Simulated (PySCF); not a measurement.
C4H10F2OSi (SMILES CO[SiH2]C[C@H](F)CF)

Input file:

```
{"job": {"kind": "nmr", "xc": "PBE0", "basis": "pcSseg-1"}, "charge": 0, "multiplicity": 1}
C      2.436013     0.917146    -0.422348
O      1.610339     0.353925     0.557077
Si     0.798564    -1.041369     0.623244
C     -0.644855    -1.217545    -0.631512
C     -1.384351     0.061465    -0.988701
F     -0.535089     0.932204    -1.651895
C     -1.932499     0.814275     0.222435
F     -2.862859     0.039711     0.862562
H      1.855464     1.192113    -1.304377
H      2.891619     1.812504     0.002640
H      3.222050     0.217754    -0.714457
H      0.314339    -0.936127     1.992178
H      1.660486    -2.202747     0.376058
H     -1.381262    -1.909392    -0.225092
H     -0.286540    -1.657088    -1.564576
H     -2.202802    -0.142566    -1.694995
H     -1.134552     1.034916     0.936391
H     -2.432824     1.737137    -0.089785
```

Command:

```sh
OMP_NUM_THREADS=1 python probes_run.py task.json out
```

Geometry: GFN2-xTB.

Level of theory: PySCF 2.14.0, PBE0/pcSseg-1, SCF density, gas phase, non-relativistic.

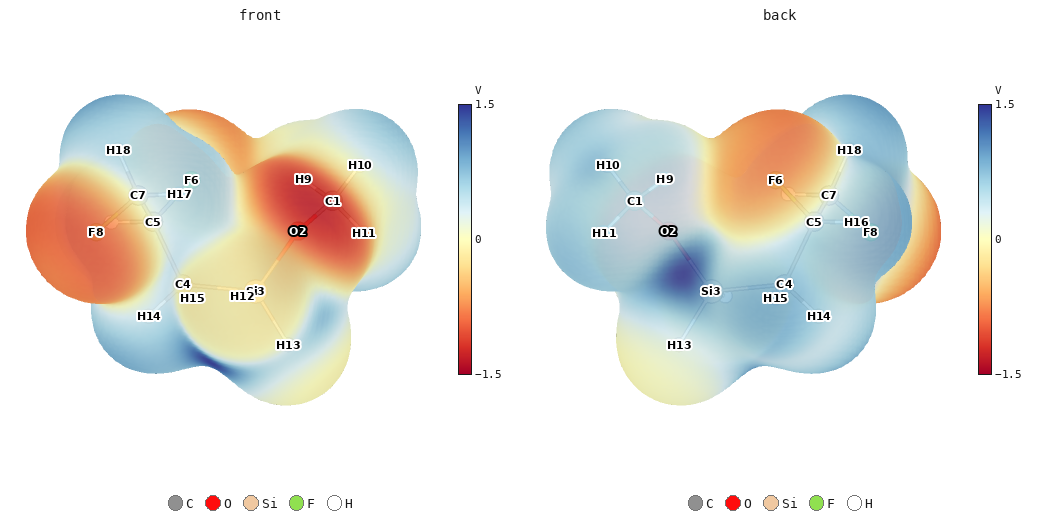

Figure 1. The molecular electrostatic potential painted on the density surface at 0.002 e/bohr³, seen from the front and from behind; the colour scale runs from red (negative) to blue (positive).

Q: Describe the electrostatic potential map.

A: The most negative region (about −1.3 V) lies over O2, the most positive (about +1.4 V) over Si3. O2 is a likely acceptor of a hydrogen bond.

Q: How polar is the molecule by this calculation?

A: Its dipole moment is 1.48 D.

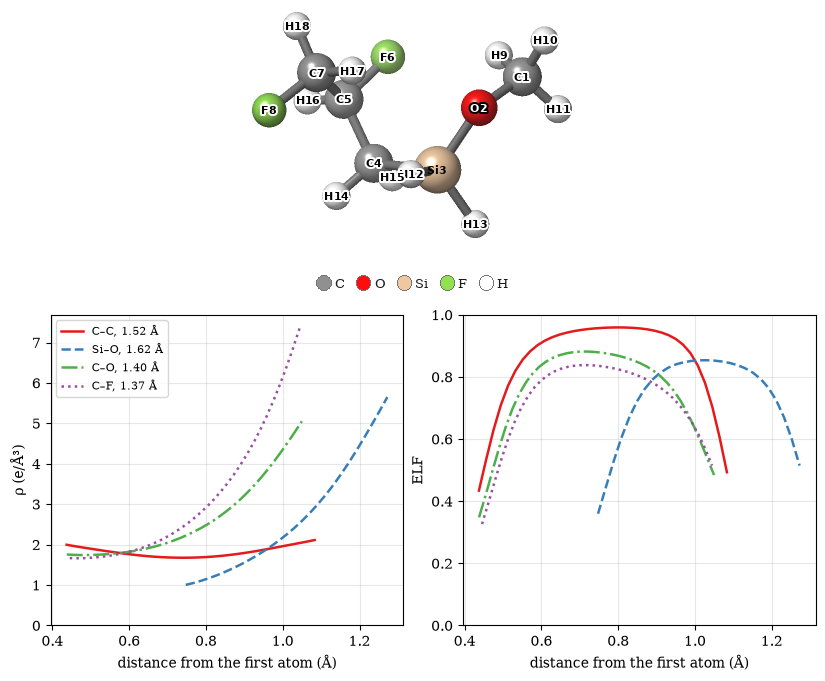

Figure 2. Electron density and ELF along straight lines between neighbouring atoms. The curves leave out the atomic cores. The structure is drawn too.

Q: Compare the contacts.

A: C–C (1.52 Å): the density is about 1.7 e/Å³ at the midpoint; the ELF peaks at about 0.95 between the atoms, as expected for a covalent bond.
Si–O (1.62 Å): ρ is about 1.2 e/Å³ halfway; the ELF peaks at about 0.85 between the atoms (a polar covalent bond).
C–O (1.40 Å): ρ at the midpoint is about 2 e/Å³, with its minimum of 1.7 e/Å³ about 0.5 Å from C; the ELF peaks at about 0.90 between the atoms, as expected for a shared but strongly polarised pair.
C–F (1.37 Å): ρ at the midpoint is about 2.1 e/Å³, with its minimum of 1.7 e/Å³ about 0.5 Å from C; the ELF peaks at about 0.85 between the atoms, as expected for a shared but strongly polarised pair.

Timing: the PBE0/pcSseg-1 NMR shielding run behind this (18 atoms in its input) took 70 s (wall time) on one thread of Arm Neoverse N1, with a peak memory of 0.85 GiB. The host was shared, so the time is rough.
